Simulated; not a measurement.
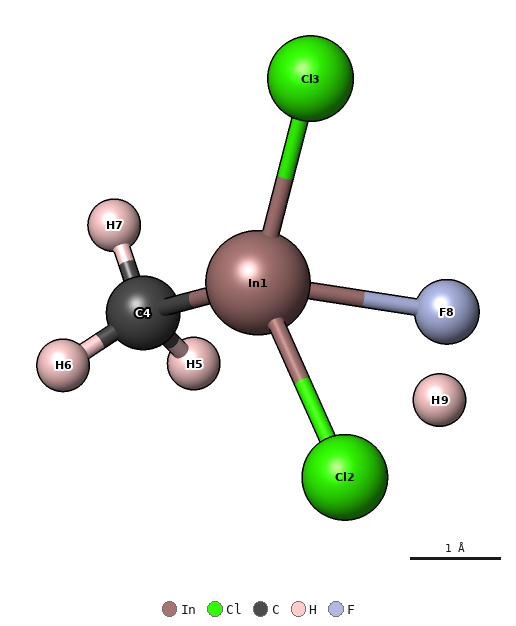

Fig. 1: The starting structure (ball-and-stick view, seen at a tilt; atoms are numbered from 1 in the order of the input). Sticks mark near contacts.

## Geometry relaxation of CH$_{4}$Cl$_{2}$FIn

CH$_{4}$Cl$_{2}$FIn, computed with RKS PBE/def2-SVP.

The input holds or restrains some coordinates. It belongs to a series of runs on one base structure; here: pulled along the bonds that form and break, towards end A. Figures and captions count atoms from 1; the log counts them from 0 in places.

**The input**
```yaml
crystal:
  periodic: [false, false, false]
  atoms:
    - { symbol: In, position_ang: [0.0, 0.0, 0.0] }
    - { symbol: Cl, position_ang: [0.0, 0.0, 2.79] }
    - { symbol: Cl, position_ang: [2.113, 0.0, -1.22] }
    - { symbol: C, position_ang: [-1.8879, 0.0, -1.09] }
    - { symbol: H, position_ang: [-2.448, -0.9305, -0.8608] }
    - { symbol: H, position_ang: [-2.492, 0.8797, -0.7846] }
    - { symbol: H, position_ang: [-1.6862, 0.0508, -2.1803] }
    - { symbol: F, position_ang: [0.4627, -2.0358, 0.6937] }
    - { symbol: H, position_ang: [0.3397, -1.4948, 1.885] }
basis:
  gaussian: { orbitals: def2-SVP }
hamiltonian:
  xc: pbe
relax:
  f_tol: 0.15
  max_steps: 25
  restrain:
    - { distance: [0, 7], at: 3.1, k: 30.0 }
    - { distance: [8, 1], at: 2.57, k: 30.0 }
    - { distance: [0, 1], at: 2.44, k: 30.0 }
    - { distance: [8, 7], at: 0.92, k: 30.0 }
output:
  orbitals: {}
```

Launch command:
```bash
dft run input.yaml --threads 4 --pin off --max-ram 5120MiB --backend cpu --events-out ev --progress --plain --runs-dir out
```

**Output**
```
The last accepted step is kept in [file] (removed where the run ends without a failure and the disk answers)
Engine: dft, aarch64-unknown-linux-gnu
Functional definition: PBE
  parameter kappa = 0.804
  parameter beta = 0.06672455060314922
  exchange = pbe_x(kappa = kappa, mu = beta*pi^2/3)
  correlation = pbe_c(beta = beta)
1244 factors; their error is unknown
mean field evaluation 1: about -34005.0835 eV, gradient 6.4e1 eV
mean field evaluation 2: about -33970.5579 eV, gradient 1.3e2 eV
mean field evaluation 4: about -34014.6666 eV, gradient 1.7e1 eV
mean field evaluation 8: about -34015.3204 eV, gradient 9.7e-2 eV
mean field evaluation 16: about -34015.2733 eV, gradient 3.6e-5 eV
mean field -34015.27326704 eV, -1250.0382361834 hartree, gradient 3.6e-5 eV, S^2 0.000000; 0 other end points of the search recorded, 0 dependent functions left out
the calculation of the forces begins
reference -34015.27331689 eV, -1250.0382380154 hartree; 37, 37 occupied and 73, 73 virtual orbitals, 1244 factors
relax step   1: F+E_penalty+E_count = -34015.27326704 eV  Δ(F+E_penalty+E_count) = +0.000e0 eV  max|allowed force component| = 2.518e0 eV/Å  E_restraint = 25.67767254 eV  max|allowed force component, restraints' pulls added| = 2.477e1 eV/Å  Δτ_max = 0.0000 Å  (27 SCF iters, accepted)
  distance In 0 - F 7 = 2.2000 Å
  distance H 8 - Cl 1 = 1.7801 Å
  distance In 0 - Cl 1 = 2.7900 Å
  distance H 8 - F 7 = 1.3142 Å
these checks for a lower state are left out or cut short: starts, cluster_reference, orbital_swaps, neighbouring_geometries, increment
1244 factors; their error is unknown
mean field -34015.44959093 eV, -1250.0447159667 hartree, gradient 2.0e-5 eV, S^2 0.000000; 0 other end points of the search recorded, 0 dependent functions left out
[... from here on the field's lines of each further geometry are left out, up to the last ...]
relax step   2: F+E_penalty+E_count = -34015.44959093 eV  Δ(F+E_penalty+E_count) = -1.763e-1 eV  max|allowed force component| = 2.868e0 eV/Å  E_restraint = 10.48427119 eV  max|allowed force component, restraints' pulls added| = 1.701e1 eV/Å  Δτ_max = 0.1949 Å  (34 SCF iters, accepted)
relax step   3: F+E_penalty+E_count = -34015.59773881 eV  Δ(F+E_penalty+E_count) = -1.481e-1 eV  max|allowed force component| = 1.523e0 eV/Å  E_restraint = 2.61002245 eV  max|allowed force component, restraints' pulls added| = 8.426e0 eV/Å  Δτ_max = 0.1926 Å  (34 SCF iters, accepted)
relax step   4: F+E_penalty+E_count = -34015.69681276 eV  Δ(F+E_penalty+E_count) = -9.907e-2 eV  max|allowed force component| = 2.082e0 eV/Å  E_restraint = 0.10042424 eV  max|allowed force component, restraints' pulls added| = 3.275e0 eV/Å  Δτ_max = 0.1946 Å  (29 SCF iters, accepted)
relax step   5: F+E_penalty+E_count = -34015.88325095 eV  Δ(F+E_penalty+E_count) = -1.864e-1 eV  max|allowed force component| = 6.587e-1 eV/Å  E_restraint = 0.00817775 eV  max|allowed force component, restraints' pulls added| = 8.834e-1 eV/Å  Δτ_max = 0.1949 Å  (33 SCF iters, accepted)
relax step   6: F+E_penalty+E_count = -34015.94323823 eV  Δ(F+E_penalty+E_count) = -5.999e-2 eV  max|allowed force component| = 5.670e-1 eV/Å  E_restraint = 0.00492945 eV  max|allowed force component, restraints' pulls added| = 3.815e-1 eV/Å  Δτ_max = 0.1298 Å  (28 SCF iters, accepted)
relax step   7: F+E_penalty+E_count = -34015.96967649 eV  Δ(F+E_penalty+E_count) = -2.644e-2 eV  max|allowed force component| = 5.165e-1 eV/Å  E_restraint = 0.00671055 eV  max|allowed force component, restraints' pulls added| = 5.379e-2 eV/Å  Δτ_max = 0.1478 Å  (27 SCF iters, accepted)
relax step   8: F+E_penalty+E_count = -34015.92567182 eV  Δ(F+E_penalty+E_count) = +4.400e-2 eV  max|allowed force component| = 1.400e0 eV/Å  E_restraint = 0.06709152 eV  max|allowed force component, restraints' pulls added| = 3.098e0 eV/Å  Δτ_max = 0.1765 Å  (33 SCF iters, rejected (line search))
relax step   9: F+E_penalty+E_count = -34015.97277016 eV  Δ(F+E_penalty+E_count) = -3.094e-3 eV  max|allowed force component| = 3.409e-1 eV/Å  E_restraint = 0.01325561 eV  max|allowed force component, restraints' pulls added| = 6.222e-1 eV/Å  Δτ_max = 0.0871 Å  (27 SCF iters, rejected (line search))
the calculation of the forces begins
reference -34015.97262341 eV, -1250.0639370561 hartree; 37, 37 occupied and 73, 73 virtual orbitals, 1244 factors
relax step  10: F+E_penalty+E_count = -34015.97257327 eV  Δ(F+E_penalty+E_count) = -2.897e-3 eV  max|allowed force component| = 4.216e-1 eV/Å  E_restraint = 0.00766117 eV  max|allowed force component, restraints' pulls added| = 1.296e-1 eV/Å  Δτ_max = 0.0428 Å  (29 SCF iters, accepted)
  distance In 0 - F 7 = 3.0890 Å
  distance H 8 - Cl 1 = 2.5642 Å
  distance In 0 - Cl 1 = 2.4313 Å
  distance H 8 - F 7 = 0.9368 Å
1244 factors; their error is unknown
mean field evaluation 96: about -34015.9725 eV, gradient 1.1e-1 eV
```

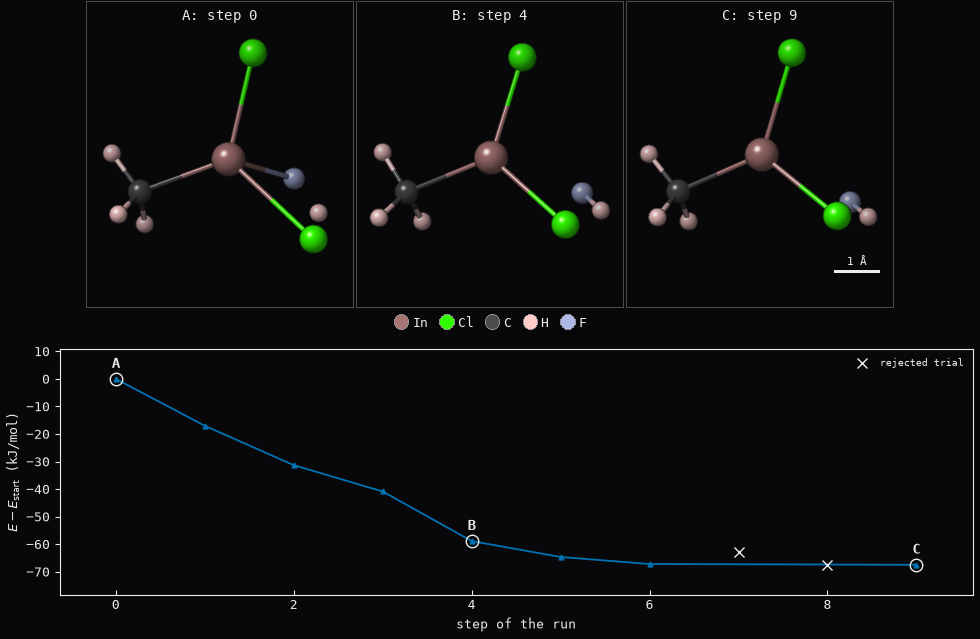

Fig. 2: Frames of the restrained relaxation (ball-and-stick view, seen on its broad side) above the curves, on which the letters mark them (the first geometry is step 0 here and step 1 in the log).

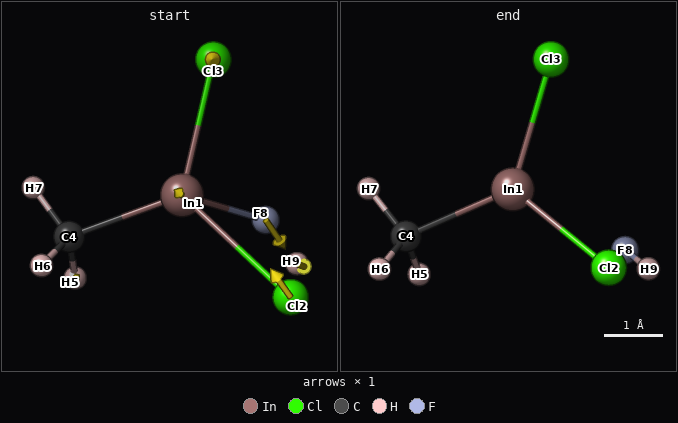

Fig. 3: Before (left) and after (right) the restrained relaxation, at one scale (ball-and-stick view, seen on its broad side). The yellow arrows give the displacements, at true length. The energy falls by 67.5 kJ/mol in 9 geometry steps. The largest force component goes from 2.5 to 0.42 eV/Å. The line search rejected the trial steps at points 7, 8 (counted from 0) and went back. The largest move after the best rigid fit is that of F8, 0.75 Å. By element the largest moves are F 0.75 Å, Cl 0.68 Å, H 0.58 Å, In 0.24 Å, C 0.05 Å. Distances before and after: In1–F8 2.200 → 3.089 Å, F8–H9 1.314 → 0.937 Å, In1–Cl2 2.790 → 2.431 Å, In1–Cl3 2.440 → 2.365 Å. New bonds form: F8–H9 (1.31 → 0.94 Å). Bonds break: In1–F8 (2.20 → 3.09 Å). Among the angles that change: Cl2–In1–Cl3 120.0° → 109.7°, Cl3–In1–C4 120.0° → 127.9°, Cl2–In1–C4 120.0° → 122.2°. (Atoms are counted from 1 in the order of the input.)

```
mean field -34015.97257327 eV, -1250.0639352132 hartree, gradient 1.6e-5 eV, S^2 0.000000; 1 other end points of the search recorded, 0 dependent functions left out
the calculation of the forces begins
reference -34015.97262341 eV, -1250.0639370561 hartree; 37, 37 occupied and 73, 73 virtual orbitals, 1244 factors
Total energy: -34015.97262341 eV, -1250.0639370561 hartree
Atom 0 at    -0.011289     0.222128    -0.096871 Å, force     0.072641    -0.290804     0.378995 eV/Å
Atom 1 at     0.164547     0.415376     2.320335 Å, force    -0.009151    -0.205203    -0.291119 eV/Å
Atom 2 at     2.129734     0.464567    -1.072249 Å, force    -0.012068     0.000952     0.003782 eV/Å
Atom 3 at    -1.911197     0.044442    -1.100045 Å, force     0.030376     0.003542     0.003262 eV/Å
Atom 4 at    -2.333236    -0.944048    -0.843478 Å, force    -0.010828    -0.023917     0.009702 eV/Å
Atom 5 at    -2.573151     0.850978    -0.735048 Å, force    -0.002534     0.004741     0.002123 eV/Å
Atom 6 at    -1.746083     0.128505    -2.189108 Å, force    -0.007729     0.005660    -0.003187 eV/Å
Atom 7 at     0.295590    -2.614614     1.086682 Å, force    -0.076380     0.128461    -0.421569 eV/Å
Atom 8 at     0.386385    -2.097935     1.862782 Å, force     0.015674     0.376569     0.318012 eV/Å
Dipole moment:    -0.636319     0.029525    -0.200509 e Å
```

**Trajectory as extended XYZ (Å, eV, eV/Å), 10 frames, from step=1 to step=10**
```
9
Properties=species:S:1:pos:R:3:forces:R:3 step=1 energy=-34015.27327
In    0.0000    0.0000    0.0000    0.5778  -0.6808  -0.2911
Cl    0.0000    0.0000    2.7900    0.3171  -1.0987  -1.6630
Cl    2.1130    0.0000   -1.2200   -0.5230   0.3746   0.4898
C    -1.8879    0.0000   -1.0900   -0.4013   0.3307   0.1152
H    -2.4480   -0.9305   -0.8608    0.2084   0.0502   0.1316
H    -2.4920    0.8797   -0.7846    0.0536  -0.1094  -0.0349
H    -1.6862    0.0508   -2.1803    0.2222   0.0198   0.1775
F     0.4627   -2.0358    0.6937   -0.4704   1.1153   2.5182
H     0.3397   -1.4948    1.8850    0.0158  -0.0018  -1.4433
9
Properties=species:S:1:pos:R:3:forces:R:3 step=2 energy=-34015.44959
In   -0.0287    0.1600    0.0386    0.8931  -1.2129   0.2785
Cl   -0.0283    0.1287    2.7517    0.1902  -0.4290  -1.7348
Cl    2.1036    0.0060   -1.2120   -0.8057   0.3873   0.6680
C    -1.8916    0.0042   -1.0888   -0.2974   0.2954   0.0013
H    -2.4452   -0.9299   -0.8586    0.2735   0.0542   0.2054
H    -2.4934    0.8801   -0.7851   -0.1365  -0.0056  -0.0563
H    -1.6834    0.0511   -2.1781    0.2229   0.0365   0.1897
F     0.4941   -2.1857    0.7993   -0.6521   2.1688   2.8681
H     0.3741   -1.6453    1.7660    0.3120  -1.2947  -2.4198
9
Properties=species:S:1:pos:R:3:forces:R:3 step=3 energy=-34015.59774
In   -0.0485    0.3038    0.0858    0.8179  -1.3236   0.1047
Cl   -0.0542    0.2554    2.6864    0.1440  -0.0889  -1.5225
Cl    2.0857    0.0131   -1.1977   -0.9452   0.4459   0.7742
C    -1.8940    0.0096   -1.0879   -0.0953   0.3494   0.0597
H    -2.4392   -0.9289   -0.8540    0.3324   0.0612   0.2641
H    -2.4983    0.8809   -0.7868   -0.2922   0.0543  -0.1027
H    -1.6793    0.0519   -2.1752    0.2346   0.0565   0.1810
F     0.5172   -2.3049    0.8861   -0.1570   0.0952  -0.6015
H     0.4117   -1.8115    1.6763   -0.0391   0.3500   0.8429
9
Properties=species:S:1:pos:R:3:forces:R:3 step=4 energy=-34015.69681
In   -0.0519    0.3802    0.0788    0.1930  -1.1692  -0.2349
Cl   -0.0636    0.3775    2.5351    0.1634  -0.0572  -0.6553
Cl    2.0261    0.0626   -1.1391   -0.4197   0.3594   0.4545
C    -1.8975    0.0414   -1.0780    0.0682   0.2287   0.0827
H    -2.3982   -0.9186   -0.8247    0.3017   0.1434   0.1992
H    -2.5405    0.8924   -0.8008   -0.2582   0.0427  -0.1086
H    -1.6568    0.0642   -2.1596    0.1034   0.0673   0.1346
F     0.5339   -2.4615    0.9340    0.0347  -0.8983  -1.9536
H     0.4499   -1.9686    1.6873   -0.1866   1.2832   2.0815
9
Properties=species:S:1:pos:R:3:forces:R:3 step=5 energy=-34015.88325
In   -0.0564    0.3050   -0.0320   -0.1239  -0.3105   0.3985
Cl    0.0031    0.3768    2.3965    0.1222  -0.1177  -0.3145
Cl    2.0479    0.1969   -1.0938    0.1005   0.1065   0.0394
C    -1.9329    0.1250   -1.0884   -0.1028  -0.3865   0.0810
H    -2.2813   -0.8897   -0.7570   -0.0355   0.4658  -0.2373
H    -2.6957    0.9078   -0.8729    0.3308  -0.1917   0.0739
H    -1.6588    0.1072   -2.1608   -0.1511  -0.0125   0.0169
F     0.4618   -2.5647    1.0201   -0.1385  -0.0555  -0.6587
H     0.5137   -2.0949    1.8212   -0.0016   0.5021   0.6008
9
Properties=species:S:1:pos:R:3:forces:R:3 step=6 energy=-34015.94324
In   -0.0566    0.2574   -0.0541    0.0547  -0.2570   0.3807
Cl    0.1067    0.4004    2.3660    0.0170  -0.1749  -0.3052
Cl    2.0904    0.3081   -1.0420    0.0156   0.0533   0.0050
C    -1.9357    0.0945   -1.1015   -0.0566  -0.2704   0.0531
H    -2.3219   -0.9065   -0.7978   -0.0356   0.2639  -0.1306
H    -2.6546    0.8960   -0.8314    0.1933  -0.1077   0.0374
H    -1.7034    0.1057   -2.1831   -0.0779   0.0097   0.0275
F     0.3969   -2.5969    1.0493   -0.1356   0.0209  -0.5670
H     0.4794   -2.0893    1.8276    0.0251   0.4622   0.4991
9
Properties=species:S:1:pos:R:3:forces:R:3 step=7 energy=-34015.96968
In   -0.0236    0.2184   -0.0916    0.0379  -0.2520   0.4049
Cl    0.1747    0.4115    2.3234   -0.0186  -0.2058  -0.2880
Cl    2.1197    0.4525   -1.0541    0.0394   0.0005  -0.0321
C    -1.9183    0.0527   -1.1065    0.0538  -0.0335   0.0254
H    -2.3320   -0.9379   -0.8455   -0.0479  -0.0246  -0.0076
H    -2.5886    0.8568   -0.7521    0.0133   0.0067   0.0126
H    -1.7423    0.1291   -2.1942   -0.0119   0.0086  -0.0119
F     0.2828   -2.6178    1.0960   -0.0972   0.0629  -0.5165
H     0.4288   -2.0960    1.8575    0.0312   0.4371   0.4132
9
Properties=species:S:1:pos:R:3:forces:R:3 step=8 energy=-34015.92567 accepted=F
In   -0.0032    0.2350   -0.0863    0.0647  -0.4366   0.2963
Cl    0.1583    0.4211    2.3318   -0.0428  -0.2172  -0.2824
Cl    2.1208    0.4455   -1.0989    0.0213   0.0426   0.0135
C    -1.9039    0.0341   -1.0931    0.0706   0.1058   0.0262
H    -2.3458   -0.9442   -0.8381    0.0140  -0.0757   0.0554
H    -2.5452    0.8521   -0.7200   -0.0850   0.0232  -0.0268
H    -1.7472    0.1190   -2.1834    0.0198   0.0149   0.0076
F     0.4144   -2.5988    1.0469   -0.4400   1.1970   1.3104
H     0.2531   -2.0944    1.8741    0.3774  -0.6540  -1.4003
9
Properties=species:S:1:pos:R:3:forces:R:3 step=9 energy=-34015.97277 accepted=F
In   -0.0113    0.2257   -0.0938    0.1099  -0.3349   0.3409
Cl    0.1681    0.4162    2.3227   -0.0281  -0.2040  -0.2846
Cl    2.1279    0.4597   -1.0794   -0.0324   0.0109   0.0161
C    -1.9106    0.0413   -1.0998    0.0490   0.0443   0.0101
H    -2.3394   -0.9441   -0.8461   -0.0056  -0.0487   0.0276
H    -2.5651    0.8512   -0.7299   -0.0334   0.0113  -0.0096
H    -1.7480    0.1281   -2.1891    0.0018   0.0100   0.0028
F     0.3367   -2.6087    1.0769   -0.0849   0.3159  -0.1263
H     0.3429   -2.1000    1.8714    0.0237   0.1952   0.0229
9
Properties=species:S:1:pos:R:3:forces:R:3 step=10 energy=-34015.97257
In   -0.0113    0.2221   -0.0969    0.0726  -0.2908   0.3790
Cl    0.1645    0.4154    2.3203   -0.0092  -0.2052  -0.2911
Cl    2.1297    0.4646   -1.0722   -0.0121   0.0010   0.0038
C    -1.9112    0.0444   -1.1000    0.0304   0.0035   0.0033
H    -2.3332   -0.9440   -0.8435   -0.0108  -0.0239   0.0097
H    -2.5732    0.8510   -0.7350   -0.0025   0.0047   0.0021
H    -1.7461    0.1285   -2.1891   -0.0077   0.0057  -0.0032
F     0.2956   -2.6146    1.0867   -0.0764   0.1285  -0.4216
H     0.3864   -2.0979    1.8628    0.0157   0.3766   0.3180
```

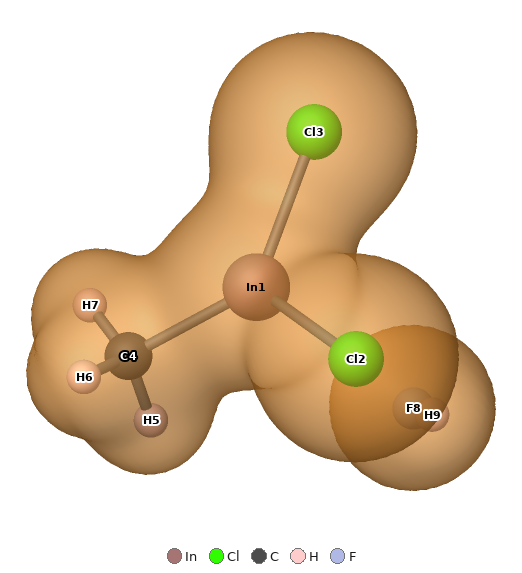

Fig. 4: Isosurface of the electron density at 0.1 e/Å³ (orange), seen at a tilt. At this value the surface falls into two separate pieces. It is pinched off along the In···F (3.09 Å) contacts. On the grid the lowest density along these lines, outside the cores, is 0.06 e/Å³ (In···F, 3.09 Å), 0.63 e/Å³ (C–In, 2.16 Å), 0.49 e/Å³ (In–Cl, 2.37 Å) and 2.3 e/Å³ (F–H, 0.94 Å).

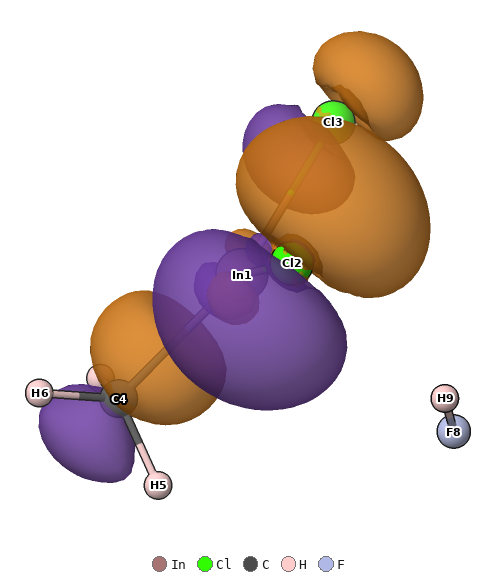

Fig. 5: The HOMO−1 at ±0.1 Å⁻³ᐟ² (orange and purple are the two phases), seen at a tilt. Its energy is −7.15 eV.

**Key numbers**

| quantity | value |
| --- | --- |
| outcome | converged under the restraints of the input |
| total energy | −34015.9726 eV |
| mean-field energy | −34015.9726 eV |
| largest force (length of the vector) at the end, held atoms and coordinates included | 0.493 eV/Å |
| hardware | 4 threads of Arm Neoverse V1, 24 GiB of memory available, shared host |
| wall time | 14 s (CPU time 49 s) |
| peak memory | 0.17 GiB |
